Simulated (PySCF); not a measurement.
## Ir²⁺: atomic calculation

- system: Ir²⁺, configuration 1s2 2s2 2p6 3s2 3p6 3d10 4s2 4p6 4d10 4f14 5s2 5p6 5d7, multiplicity 4.
- method: unrestricted r2SCAN0, x2c-TZVPPall plus 1 even-tempered diffuse shell per l, spin-free X2C-1e, Gaussian nucleus (PySCF)

The input:
```python
from pyscf import gto, scf, dft, mp, cc
import basis_set_exchange as bse
mol = gto.M(atom="Ir 0 0 0", charge=2, spin=3, symmetry="D2h",
            basis=gto.basis.parse(bse.get_basis("x2c-TZVPPall", elements=["Ir"], fmt="nwchem", augment_diffuse=1)),
            nucmod="G")
mf = dft.UKS(mol, xc="HYB_MGGA_XC_R2SCAN0").sfx2c1e()
mf.irrep_nelec = {'Ag': (11, 10), 'B1g': (3, 3), 'B2g': (3, 2), 'B3g': (3, 2), 'Au': (1, 1), 'B1u': (6, 6), 'B2u': (6, 6), 'B3u': (6, 6)}
mf.kernel()
```

The script is an equivalent of what the driver set up; the driver started from orbitals of its own, so the log can be shorter than this script's would be, and it computed the properties (radii, ⟨L²⟩, response) afterwards. It held the occupations shell by shell, which the script's counts by irreducible representation don't always enforce.

Log (extracts):
```
damping factor = 0
level_shift factor = 0
DIIS = <class 'pyscf.scf.diis.CDIIS'>
diis_start_cycle = 1
diis_space = 10
diis_damp = 0
SCF conv_tol = 1e-09
SCF conv_tol_grad = None
number electrons alpha = 39  beta = 36
XC functionals = HYB_MGGA_XC_R2SCAN0
    M. Bursch, H. Neugebauer, S. Ehlert, and S. Grimme.,  J. Chem. Phys. 156, 134105 (2022)
cycle= 1 E= -17828.3523552316  delta_E= -0.0148  |g|= 0.145  |ddm|= 0.203
cycle= 2 E= -17828.3525132136  delta_E= -0.000158  |g|= 0.12  |ddm|= 0.0901
cycle= 3 E= -17828.3535508677  delta_E= -0.00104  |g|= 0.00969  |ddm|= 0.0449
cycle= 4 E= -17828.3535648552  delta_E= -1.4e-05  |g|= 0.000768  |ddm|= 0.00583
cycle= 5 E= -17828.3535650029  delta_E= -1.48e-07  |g|= 4.07e-05  |ddm|= 0.000467
cycle= 6 E= -17828.353565004  delta_E= -1.06e-09  |g|= 3.19e-06  |ddm|= 5.25e-05
cycle= 7 E= -17828.353565004  delta_E= -1.46e-11  |g|= 1.08e-06  |ddm|= 1.23e-05
converged SCF energy = -17828.353565004  <S^2> = 3.7528948  2S+1 = 4.0014471
```

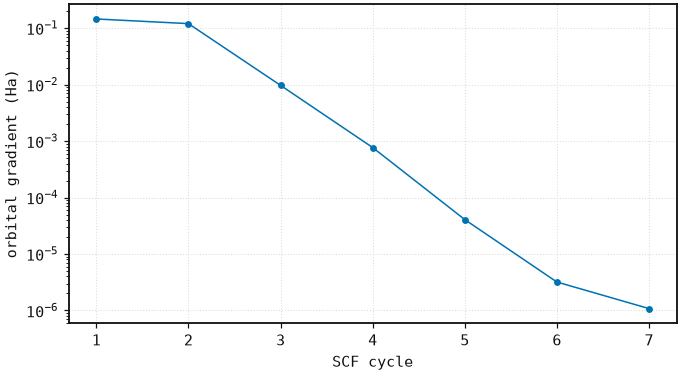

*Convergence: orbital gradient against the SCF cycle.*

The residual falls at every step. It goes from 0.14 to 1.1×10⁻⁶ in 7 steps.

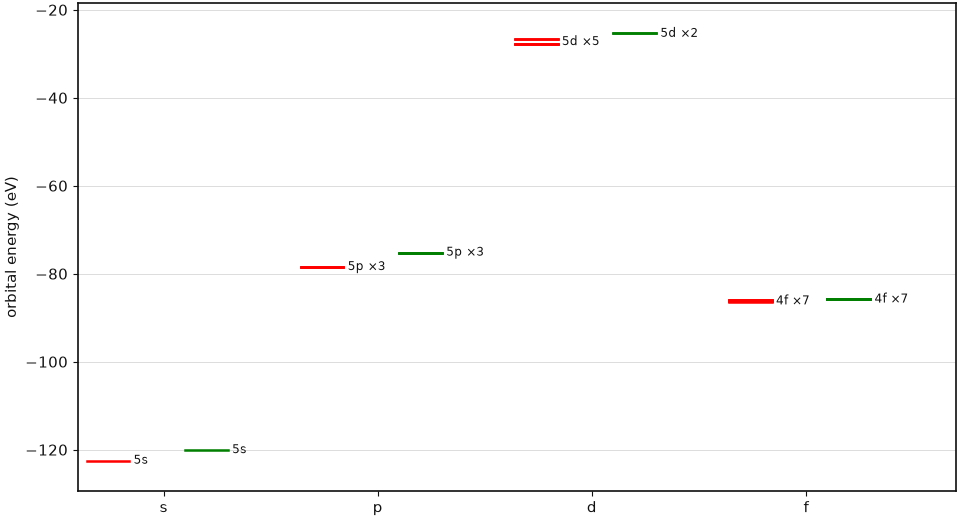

*Orbital energies of the mean field, from the top down to −122.5 eV, by angular momentum, α spin at the left of each column and β at the right; ×n counts the orbitals under one label.*

The highest filled orbital is 5d β at −25.4 eV, the lowest empty one s α at −20.3 eV.

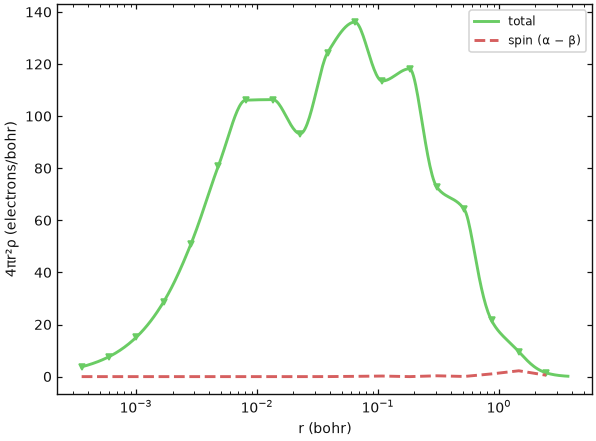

*Spherically averaged radial density 4πr²ρ of the mean field and its spin part; markers are the stored points, which are sparse, and the line is a monotone interpolation between them.*

The largest stored value is 136 electrons/bohr at r = 0.064 bohr. Root-mean-square radii of the shells: 4p 0.479, 4d 0.514, 4f 0.592, 5s 1.04, 5p 1.21, 5d 1.74 bohr.

Summary:

| quantity | value |
| --- | --- |
| outcome | converged |
| total energy | −17828.3536 hartree |
| ⟨S²⟩ | 3.753 |
| ⟨L²⟩ | 12.02 |
| SCF iterations | 7 |
| hardware | 1 CPU thread, shared host |
| CPU time | 8.9 s (integrals apart) |

Remarks:

Radii and densities are those of the two-component orbitals, without the picture-change correction, so the innermost s shells come out slightly too small (about 1 % for 1s near Z = 40, more for heavier atoms).
